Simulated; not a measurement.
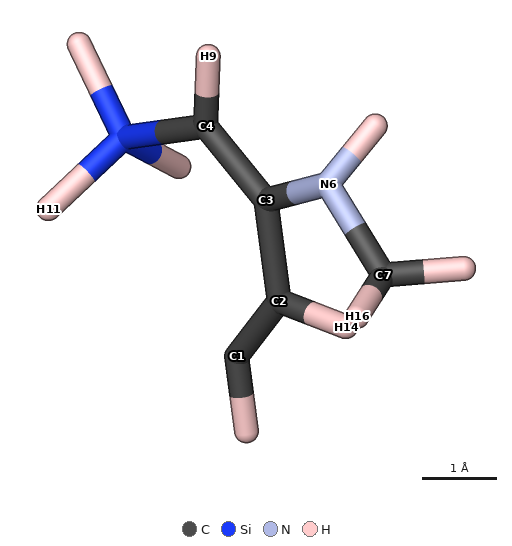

*The structure as given in the input (stick view, seen at a tilt; atoms are numbered from 1 in the order of the input).*

Bond lengths as drawn: C–C 1.34 to 1.45 Å, C–H 1.08 to 1.26 Å, C–N 1.47 Å, C–Si 1.85 Å, H–N 1.03 Å and H–Si 1.42 Å.

**Run report: C₅H₉NSi, molecular dynamics (part 1 of 3)**

System: C₅H₉NSi.
Method: UHF/STO-3G.

It belongs to a series of runs on one base structure; here: dynamics from the highest image of the converged band. Figures and captions count atoms from 1; the log counts them from 0 in places.

### The program's output
```
Engine: dft, x86_64-unknown-linux-gnu
Functional definition: HF
  exchange = exact_x
  correlation = 0
718 factors; integrals over basis functions are off by at most 1.5e-5 eV
mean field evaluation 1: about -14455.0780 eV, gradient 1.7e1 eV
mean field evaluation 2: about -14455.2898 eV, gradient 1.7e1 eV
mean field evaluation 4: about -14457.4157 eV, gradient 4.0e0 eV
mean field evaluation 8: about -14457.5389 eV, gradient 1.2e-3 eV
mean field evaluation 16: about -14457.5941 eV, gradient 4.1e-1 eV
mean field evaluation 32: about -14459.2271 eV, gradient 5.7e-2 eV
mean field evaluation 64: about -14459.2650 eV, gradient 5.3e-1 eV
mean field evaluation 96: about -14457.3383 eV, gradient 2.8e-1 eV
mean field -14460.39483244 eV, -531.4097084844 hartree, gradient 1.7e-5 eV, S^2 1.866830; 7 other end points of the search recorded, 0 dependent functions left out
the calculation of the forces begins
reference -14460.39483244 eV, -531.4097084844 hartree; 30, 30 occupied and 18, 18 virtual orbitals, 718 factors
md step     0: t =     0.00 fs  T =   100.0 K  F+E_penalty+E_count = -14460.39483244 eV  E_kin = 0.180964 eV  conserved = -14460.21386844 eV  (291 SCF iters)
these checks for a lower state are left out or cut short: starts, cluster_reference, orbital_swaps, neighbouring_geometries, increment
718 factors; integrals over basis functions are off by at most 1.5e-5 eV
mean field evaluation 128: about -14459.2125 eV, gradient 3.7e-5 eV
mean field -14460.39093718 eV, -531.4095653364 hartree, gradient 2.6e-5 eV, S^2 1.870831; 1 other end points of the search recorded, 0 dependent functions left out
the calculation of the forces begins
reference -14460.39093718 eV, -531.4095653364 hartree; 30, 30 occupied and 18, 18 virtual orbitals, 718 factors
md step     1: t =     0.50 fs  T =    97.9 K  F+E_penalty+E_count = -14460.39093718 eV  E_kin = 0.177143 eV  conserved = -14460.21379462 eV  (84 SCF iters)
[... from here on the SCF iterations and repeated set-up lines of each step are left out, up to the last step ...]
md step     2: t =     1.00 fs  T =    92.3 K  F+E_penalty+E_count = -14460.38060613 eV  E_kin = 0.167008 eV  conserved = -14460.21359848 eV  (83 SCF iters)
md step     3: t =     1.50 fs  T =    84.9 K  F+E_penalty+E_count = -14460.36691243 eV  E_kin = 0.153554 eV  conserved = -14460.21335886 eV  (83 SCF iters)
md step     4: t =     2.00 fs  T =    77.6 K  F+E_penalty+E_count = -14460.35362442 eV  E_kin = 0.140463 eV  conserved = -14460.21316158 eV  (80 SCF iters)
md step     5: t =     2.50 fs  T =    72.3 K  F+E_penalty+E_count = -14460.34386068 eV  E_kin = 0.130794 eV  conserved = -14460.21306620 eV  (79 SCF iters)
md step     6: t =     3.00 fs  T =    69.7 K  F+E_penalty+E_count = -14460.33915567 eV  E_kin = 0.126070 eV  conserved = -14460.21308529 eV  (79 SCF iters)
md step     7: t =     3.50 fs  T =    69.7 K  F+E_penalty+E_count = -14460.33926513 eV  E_kin = 0.126082 eV  conserved = -14460.21318265 eV  (77 SCF iters)
md step     8: t =     4.00 fs  T =    71.5 K  F+E_penalty+E_count = -14460.34274198 eV  E_kin = 0.129452 eV  conserved = -14460.21329012 eV  (76 SCF iters)
md step     9: t =     4.50 fs  T =    74.4 K  F+E_penalty+E_count = -14460.34801344 eV  E_kin = 0.134675 eV  conserved = -14460.21333886 eV  (67 SCF iters)
md step    10: t =     5.00 fs  T =    78.0 K  F+E_penalty+E_count = -14460.35446319 eV  E_kin = 0.141168 eV  conserved = -14460.21329562 eV  (65 SCF iters)
md step    11: t =     5.50 fs  T =    82.8 K  F+E_penalty+E_count = -14460.36295735 eV  E_kin = 0.149770 eV  conserved = -14460.21318744 eV  (65 SCF iters)
md step    12: t =     6.00 fs  T =    89.7 K  F+E_penalty+E_count = -14460.37543860 eV  E_kin = 0.162342 eV  conserved = -14460.21309699 eV  (65 SCF iters)
md step    13: t =     6.50 fs  T =    99.8 K  F+E_penalty+E_count = -14460.39366850 eV  E_kin = 0.180547 eV  conserved = -14460.21312130 eV  (66 SCF iters)
md step    14: t =     7.00 fs  T =   113.0 K  F+E_penalty+E_count = -14460.41776178 eV  E_kin = 0.204456 eV  conserved = -14460.21330615 eV  (66 SCF iters)
md step    15: t =     7.50 fs  T =   128.1 K  F+E_penalty+E_count = -14460.44548308 eV  E_kin = 0.231884 eV  conserved = -14460.21359943 eV  (65 SCF iters)
md step    16: t =     8.00 fs  T =   143.2 K  F+E_penalty+E_count = -14460.47298696 eV  E_kin = 0.259121 eV  conserved = -14460.21386562 eV  (65 SCF iters)
md step    17: t =     8.50 fs  T =   156.3 K  F+E_penalty+E_count = -14460.49677745 eV  E_kin = 0.282809 eV  conserved = -14460.21396817 eV  (64 SCF iters)
md step    18: t =     9.00 fs  T =   166.8 K  F+E_penalty+E_count = -14460.51567088 eV  E_kin = 0.301798 eV  conserved = -14460.21387279 eV  (65 SCF iters)
md step    19: t =     9.50 fs  T =   175.5 K  F+E_penalty+E_count = -14460.53127273 eV  E_kin = 0.317585 eV  conserved = -14460.21368783 eV  (65 SCF iters)
md step    20: t =    10.00 fs  T =   183.9 K  F+E_penalty+E_count = -14460.54641392 eV  E_kin = 0.332826 eV  conserved = -14460.21358826 eV  (65 SCF iters)
md step    21: t =    10.50 fs  T =   192.8 K  F+E_penalty+E_count = -14460.56262899 eV  E_kin = 0.348949 eV  conserved = -14460.21367998 eV  (66 SCF iters)
md step    22: t =    11.00 fs  T =   201.5 K  F+E_penalty+E_count = -14460.57862839 eV  E_kin = 0.364708 eV  conserved = -14460.21392006 eV  (66 SCF iters)
md step    23: t =    11.50 fs  T =   208.2 K  F+E_penalty+E_count = -14460.59090750 eV  E_kin = 0.376732 eV  conserved = -14460.21417572 eV  (66 SCF iters)
md step    24: t =    12.00 fs  T =   210.8 K  F+E_penalty+E_count = -14460.59580312 eV  E_kin = 0.381515 eV  conserved = -14460.21428773 eV  (66 SCF iters)
md step    25: t =    12.50 fs  T =   208.6 K  F+E_penalty+E_count = -14460.59164169 eV  E_kin = 0.377437 eV  conserved = -14460.21420504 eV  (66 SCF iters)
md step    26: t =    13.00 fs  T =   202.1 K  F+E_penalty+E_count = -14460.57970392 eV  E_kin = 0.365759 eV  conserved = -14460.21394449 eV  (65 SCF iters)
md step    27: t =    13.50 fs  T =   193.7 K  F+E_penalty+E_count = -14460.56404074 eV  E_kin = 0.350467 eV  conserved = -14460.21357369 eV  (65 SCF iters)
md step    28: t =    14.00 fs  T =   186.4 K  F+E_penalty+E_count = -14460.55043898 eV  E_kin = 0.337250 eV  conserved = -14460.21318909 eV  (66 SCF iters)
md step    29: t =    14.50 fs  T =   183.5 K  F+E_penalty+E_count = -14460.54488532 eV  E_kin = 0.331982 eV  conserved = -14460.21290322 eV  (64 SCF iters)
md step    30: t =    15.00 fs  T =   187.3 K  F+E_penalty+E_count = -14460.55177940 eV  E_kin = 0.338957 eV  conserved = -14460.21282247 eV  (65 SCF iters)
md step    31: t =    15.50 fs  T =   198.5 K  F+E_penalty+E_count = -14460.57228657 eV  E_kin = 0.359280 eV  conserved = -14460.21300632 eV  (66 SCF iters)
md step    32: t =    16.00 fs  T =   215.5 K  F+E_penalty+E_count = -14460.60348036 eV  E_kin = 0.390061 eV  conserved = -14460.21341979 eV  (66 SCF iters)
md step    33: t =    16.50 fs  T =   234.9 K  F+E_penalty+E_count = -14460.63896916 eV  E_kin = 0.425053 eV  conserved = -14460.21391606 eV  (66 SCF iters)
md step    34: t =    17.00 fs  T =   252.5 K  F+E_penalty+E_count = -14460.67122516 eV  E_kin = 0.456948 eV  conserved = -14460.21427699 eV  (66 SCF iters)
md step    35: t =    17.50 fs  T =   265.6 K  F+E_penalty+E_count = -14460.69492152 eV  E_kin = 0.480603 eV  conserved = -14460.21431861 eV  (66 SCF iters)
md step    36: t =    18.00 fs  T =   273.9 K  F+E_penalty+E_count = -14460.70965656 eV  E_kin = 0.495642 eV  conserved = -14460.21401433 eV  (65 SCF iters)
md step    37: t =    18.50 fs  T =   280.0 K  F+E_penalty+E_count = -14460.72023537 eV  E_kin = 0.506685 eV  conserved = -14460.21355068 eV  (66 SCF iters)
md step    38: t =    19.00 fs  T =   287.7 K  F+E_penalty+E_count = -14460.73377742 eV  E_kin = 0.520543 eV  conserved = -14460.21323440 eV  (66 SCF iters)
md step    39: t =    19.50 fs  T =   299.4 K  F+E_penalty+E_count = -14460.75511198 eV  E_kin = 0.541829 eV  conserved = -14460.21328290 eV  (67 SCF iters)
md step    40: t =    20.00 fs  T =   314.9 K  F+E_penalty+E_count = -14460.78354121 eV  E_kin = 0.569873 eV  conserved = -14460.21366867 eV  (66 SCF iters)
md step    41: t =    20.50 fs  T =   331.0 K  F+E_penalty+E_count = -14460.81321319 eV  E_kin = 0.599052 eV  conserved = -14460.21416138 eV  (66 SCF iters)
md step    42: t =    21.00 fs  T =   343.7 K  F+E_penalty+E_count = -14460.83653195 eV  E_kin = 0.622025 eV  conserved = -14460.21450705 eV  (65 SCF iters)
md step    43: t =    21.50 fs  T =   350.0 K  F+E_penalty+E_count = -14460.84803125 eV  E_kin = 0.633461 eV  conserved = -14460.21456981 eV  (66 SCF iters)
md step    44: t =    22.00 fs  T =   349.4 K  F+E_penalty+E_count = -14460.84657171 eV  E_kin = 0.632218 eV  conserved = -14460.21435343 eV  (66 SCF iters)
md step    45: t =    22.50 fs  T =   343.4 K  F+E_penalty+E_count = -14460.83540689 eV  E_kin = 0.621456 eV  conserved = -14460.21395130 eV  (67 SCF iters)
md step    46: t =    23.00 fs  T =   335.6 K  F+E_penalty+E_count = -14460.82078059 eV  E_kin = 0.607286 eV  conserved = -14460.21349439 eV  (66 SCF iters)
md step    47: t =    23.50 fs  T =   329.7 K  F+E_penalty+E_count = -14460.80984534 eV  E_kin = 0.596724 eV  conserved = -14460.21312161 eV  (66 SCF iters)
md step    48: t =    24.00 fs  T =   329.1 K  F+E_penalty+E_count = -14460.80843112 eV  E_kin = 0.595476 eV  conserved = -14460.21295493 eV  (66 SCF iters)
md step    49: t =    24.50 fs  T =   334.9 K  F+E_penalty+E_count = -14460.81910959 eV  E_kin = 0.606043 eV  conserved = -14460.21306652 eV  (65 SCF iters)
md step    50: t =    25.00 fs  T =   346.3 K  F+E_penalty+E_count = -14460.84011268 eV  E_kin = 0.626675 eV  conserved = -14460.21343750 eV  (65 SCF iters)
md step    51: t =    25.50 fs  T =   360.2 K  F+E_penalty+E_count = -14460.86571574 eV  E_kin = 0.651778 eV  conserved = -14460.21393742 eV  (65 SCF iters)
md step    52: t =    26.00 fs  T =   372.5 K  F+E_penalty+E_count = -14460.88835845 eV  E_kin = 0.674010 eV  conserved = -14460.21434831 eV  (65 SCF iters)
md step    53: t =    26.50 fs  T =   380.0 K  F+E_penalty+E_count = -14460.90203048 eV  E_kin = 0.687589 eV  conserved = -14460.21444142 eV  (65 SCF iters)
md step    54: t =    27.00 fs  T =   382.1 K  F+E_penalty+E_count = -14460.90559021 eV  E_kin = 0.691443 eV  conserved = -14460.21414728 eV  (65 SCF iters)
md step    55: t =    27.50 fs  T =   381.5 K  F+E_penalty+E_count = -14460.90389769 eV  E_kin = 0.690298 eV  conserved = -14460.21359982 eV  (64 SCF iters)
md step    56: t =    28.00 fs  T =   382.6 K  F+E_penalty+E_count = -14460.90550679 eV  E_kin = 0.692364 eV  conserved = -14460.21314282 eV  (66 SCF iters)
md step    57: t =    28.50 fs  T =   389.2 K  F+E_penalty+E_count = -14460.91742402 eV  E_kin = 0.704322 eV  conserved = -14460.21310178 eV  (64 SCF iters)
md step    58: t =    29.00 fs  T =   401.6 K  F+E_penalty+E_count = -14460.94027247 eV  E_kin = 0.726741 eV  conserved = -14460.21353133 eV  (64 SCF iters)
md step    59: t =    29.50 fs  T =   416.3 K  F+E_penalty+E_count = -14460.96749949 eV  E_kin = 0.753328 eV  conserved = -14460.21417140 eV  (64 SCF iters)
md step    60: t =    30.00 fs  T =   428.0 K  F+E_penalty+E_count = -14460.98922395 eV  E_kin = 0.774564 eV  conserved = -14460.21465983 eV  (65 SCF iters)
md step    61: t =    30.50 fs  T =   432.6 K  F+E_penalty+E_count = -14460.99769781 eV  E_kin = 0.782924 eV  conserved = -14460.21477428 eV  (64 SCF iters)
md step    62: t =    31.00 fs  T =   429.0 K  F+E_penalty+E_count = -14460.99081239 eV  E_kin = 0.776301 eV  conserved = -14460.21451113 eV  (64 SCF iters)
md step    63: t =    31.50 fs  T =   419.0 K  F+E_penalty+E_count = -14460.97233479 eV  E_kin = 0.758320 eV  conserved = -14460.21401483 eV  (64 SCF iters)
md step    64: t =    32.00 fs  T =   406.9 K  F+E_penalty+E_count = -14460.94978841 eV  E_kin = 0.736315 eV  conserved = -14460.21347353 eV  (64 SCF iters)
md step    65: t =    32.50 fs  T =   397.0 K  F+E_penalty+E_count = -14460.93152625 eV  E_kin = 0.718473 eV  conserved = -14460.21305286 eV  (65 SCF iters)
md step    66: t =    33.00 fs  T =   393.0 K  F+E_penalty+E_count = -14460.92407180 eV  E_kin = 0.711201 eV  conserved = -14460.21287034 eV  (63 SCF iters)
md step    67: t =    33.50 fs  T =   396.3 K  F+E_penalty+E_count = -14460.93021661 eV  E_kin = 0.717235 eV  conserved = -14460.21298188 eV  (63 SCF iters)
md step    68: t =    34.00 fs  T =   406.0 K  F+E_penalty+E_count = -14460.94814165 eV  E_kin = 0.734777 eV  conserved = -14460.21336448 eV  (65 SCF iters)
md step    69: t =    34.50 fs  T =   418.8 K  F+E_penalty+E_count = -14460.97184771 eV  E_kin = 0.757949 eV  conserved = -14460.21389910 eV  (65 SCF iters)
md step    70: t =    35.00 fs  T =   430.3 K  F+E_penalty+E_count = -14460.99310627 eV  E_kin = 0.778726 eV  conserved = -14460.21438073 eV  (66 SCF iters)
md step    71: t =    35.50 fs  T =   436.6 K  F+E_penalty+E_count = -14461.00471013 eV  E_kin = 0.790134 eV  conserved = -14460.21457612 eV  (65 SCF iters)
md step    72: t =    36.00 fs  T =   436.4 K  F+E_penalty+E_count = -14461.00405719 eV  E_kin = 0.789724 eV  conserved = -14460.21433280 eV  (64 SCF iters)
md step    73: t =    36.50 fs  T =   431.9 K  F+E_penalty+E_count = -14460.99533367 eV  E_kin = 0.781624 eV  conserved = -14460.21370968 eV  (64 SCF iters)
md step    74: t =    37.00 fs  T =   428.5 K  F+E_penalty+E_count = -14460.98840096 eV  E_kin = 0.775378 eV  conserved = -14460.21302305 eV  (63 SCF iters)
md step    75: t =    37.50 fs  T =   431.7 K  F+E_penalty+E_count = -14460.99387023 eV  E_kin = 0.781174 eV  conserved = -14460.21269587 eV  (64 SCF iters)
md step    76: t =    38.00 fs  T =   444.2 K  F+E_penalty+E_count = -14461.01673039 eV  E_kin = 0.803771 eV  conserved = -14460.21295927 eV  (62 SCF iters)
md step    77: t =    38.50 fs  T =   463.8 K  F+E_penalty+E_count = -14461.05291546 eV  E_kin = 0.839249 eV  conserved = -14460.21366664 eV  (63 SCF iters)
md step    78: t =    39.00 fs  T =   484.7 K  F+E_penalty+E_count = -14461.09147327 eV  E_kin = 0.877056 eV  conserved = -14460.21441690 eV  (62 SCF iters)
md step    79: t =    39.50 fs  T =   500.5 K  F+E_penalty+E_count = -14461.12056746 eV  E_kin = 0.905714 eV  conserved = -14460.21485321 eV  (65 SCF iters)
md step    80: t =    40.00 fs  T =   507.4 K  F+E_penalty+E_count = -14461.13300930 eV  E_kin = 0.918165 eV  conserved = -14460.21484473 eV  (64 SCF iters)
md step    81: t =    40.50 fs  T =   505.1 K  F+E_penalty+E_count = -14461.12849030 eV  E_kin = 0.914020 eV  conserved = -14460.21446993 eV  (65 SCF iters)
md step    82: t =    41.00 fs  T =   496.6 K  F+E_penalty+E_count = -14461.11256046 eV  E_kin = 0.898651 eV  conserved = -14460.21390941 eV  (65 SCF iters)
md step    83: t =    41.50 fs  T =   486.6 K  F+E_penalty+E_count = -14461.09386306 eV  E_kin = 0.880502 eV  conserved = -14460.21336119 eV  (66 SCF iters)
md step    84: t =    42.00 fs  T =   479.6 K  F+E_penalty+E_count = -14461.08096932 eV  E_kin = 0.867971 eV  conserved = -14460.21299845 eV  (370 SCF iters)
md step    85: t =    42.50 fs  T =   478.9 K  F+E_penalty+E_count = -14461.07957429 eV  E_kin = 0.866632 eV  conserved = -14460.21294198 eV  (72 SCF iters)
md step    86: t =    43.00 fs  T =   484.8 K  F+E_penalty+E_count = -14461.09056994 eV  E_kin = 0.877343 eV  conserved = -14460.21322667 eV  (71 SCF iters)
md step    87: t =    43.50 fs  T =   495.0 K  F+E_penalty+E_count = -14461.10953675 eV  E_kin = 0.895765 eV  conserved = -14460.21377222 eV  (71 SCF iters)
md step    88: t =    44.00 fs  T =   504.9 K  F+E_penalty+E_count = -14461.12808074 eV  E_kin = 0.913698 eV  conserved = -14460.21438235 eV  (70 SCF iters)
md step    89: t =    44.50 fs  T =   509.6 K  F+E_penalty+E_count = -14461.13697574 eV  E_kin = 0.922186 eV  conserved = -14460.21479009 eV  (71 SCF iters)
md step    90: t =    45.00 fs  T =   505.9 K  F+E_penalty+E_count = -14461.13032152 eV  E_kin = 0.915561 eV  conserved = -14460.21476016 eV  (71 SCF iters)
md step    91: t =    45.50 fs  T =   494.5 K  F+E_penalty+E_count = -14461.10906437 eV  E_kin = 0.894830 eV  conserved = -14460.21423470 eV  (72 SCF iters)
md step    92: t =    46.00 fs  T =   479.8 K  F+E_penalty+E_count = -14461.08166290 eV  E_kin = 0.868218 eV  conserved = -14460.21344512 eV  (92 SCF iters)
md step    93: t =    46.50 fs  T =   468.3 K  F+E_penalty+E_count = -14461.06037258 eV  E_kin = 0.847526 eV  conserved = -14460.21284697 eV  (47 SCF iters)
md step    94: t =    47.00 fs  T =   465.0 K  F+E_penalty+E_count = -14461.05434700 eV  E_kin = 0.841527 eV  conserved = -14460.21282041 eV  (29 SCF iters)
md step    95: t =    47.50 fs  T =   470.1 K  F+E_penalty+E_count = -14461.06399573 eV  E_kin = 0.850627 eV  conserved = -14460.21336851 eV  (29 SCF iters)
md step    96: t =    48.00 fs  T =   479.0 K  F+E_penalty+E_count = -14461.08093926 eV  E_kin = 0.866816 eV  conserved = -14460.21412349 eV  (29 SCF iters)
md step    97: t =    48.50 fs  T =   485.6 K  F+E_penalty+E_count = -14461.09346539 eV  E_kin = 0.878814 eV  conserved = -14460.21465151 eV  (29 SCF iters)
md step    98: t =    49.00 fs  T =   485.4 K  F+E_penalty+E_count = -14461.09313396 eV  E_kin = 0.878405 eV  conserved = -14460.21472914 eV  (30 SCF iters)
md step    99: t =    49.50 fs  T =   477.4 K  F+E_penalty+E_count = -14461.07839090 eV  E_kin = 0.864000 eV  conserved = -14460.21439140 eV  (29 SCF iters)
md step   100: t =    50.00 fs  T =   464.4 K  F+E_penalty+E_count = -14461.05424302 eV  E_kin = 0.840416 eV  conserved = -14460.21382712 eV  (29 SCF iters)
md step   101: t =    50.50 fs  T =   451.0 K  F+E_penalty+E_count = -14461.02941673 eV  E_kin = 0.816155 eV  conserved = -14460.21326182 eV  (29 SCF iters)
md step   102: t =    51.00 fs  T =   442.0 K  F+E_penalty+E_count = -14461.01277932 eV  E_kin = 0.799890 eV  conserved = -14460.21288957 eV  (29 SCF iters)
md step   103: t =    51.50 fs  T =   440.6 K  F+E_penalty+E_count = -14461.01019473 eV  E_kin = 0.797359 eV  conserved = -14460.21283607 eV  (29 SCF iters)
md step   104: t =    52.00 fs  T =   447.3 K  F+E_penalty+E_count = -14461.02249442 eV  E_kin = 0.809364 eV  conserved = -14460.21313049 eV  (29 SCF iters)
md step   105: t =    52.50 fs  T =   459.4 K  F+E_penalty+E_count = -14461.04502617 eV  E_kin = 0.831336 eV  conserved = -14460.21369058 eV  (29 SCF iters)
md step   106: t =    53.00 fs  T =   472.3 K  F+E_penalty+E_count = -14461.06901147 eV  E_kin = 0.854680 eV  conserved = -14460.21433122 eV  (29 SCF iters)
md step   107: t =    53.50 fs  T =   480.6 K  F+E_penalty+E_count = -14461.08454338 eV  E_kin = 0.869740 eV  conserved = -14460.21480306 eV  (29 SCF iters)
md step   108: t =    54.00 fs  T =   480.6 K  F+E_penalty+E_count = -14461.08453135 eV  E_kin = 0.869658 eV  conserved = -14460.21487292 eV  (29 SCF iters)
md step   109: t =    54.50 fs  T =   471.8 K  F+E_penalty+E_count = -14461.06827011 eV  E_kin = 0.853826 eV  conserved = -14460.21444458 eV  (29 SCF iters)
md step   110: t =    55.00 fs  T =   458.1 K  F+E_penalty+E_count = -14461.04273768 eV  E_kin = 0.829057 eV  conserved = -14460.21368113 eV  (29 SCF iters)
md step   111: t =    55.50 fs  T =   445.9 K  F+E_penalty+E_count = -14461.01988351 eV  E_kin = 0.806880 eV  conserved = -14460.21300349 eV  (29 SCF iters)
md step   112: t =    56.00 fs  T =   440.6 K  F+E_penalty+E_count = -14461.01016231 eV  E_kin = 0.797309 eV  conserved = -14460.21285316 eV  (29 SCF iters)
md step   113: t =    56.50 fs  T =   443.5 K  F+E_penalty+E_count = -14461.01594864 eV  E_kin = 0.802601 eV  conserved = -14460.21334739 eV  (29 SCF iters)
md step   114: t =    57.00 fs  T =   450.7 K  F+E_penalty+E_count = -14461.02980631 eV  E_kin = 0.815636 eV  conserved = -14460.21417039 eV  (29 SCF iters)
```

The run behind this (16 atoms in its input) needed 4.3 min of wall time on one thread of Intel Xeon 6975P-C (Granite Rapids), with a peak memory of 0.16 GiB. The command was `dft run input.yaml --threads 1 --pin off --max-ram 2048MiB --backend cpu --events-out ev --progress --plain --runs-dir out`. The host was shared, so the time is rough. The program was a development build.
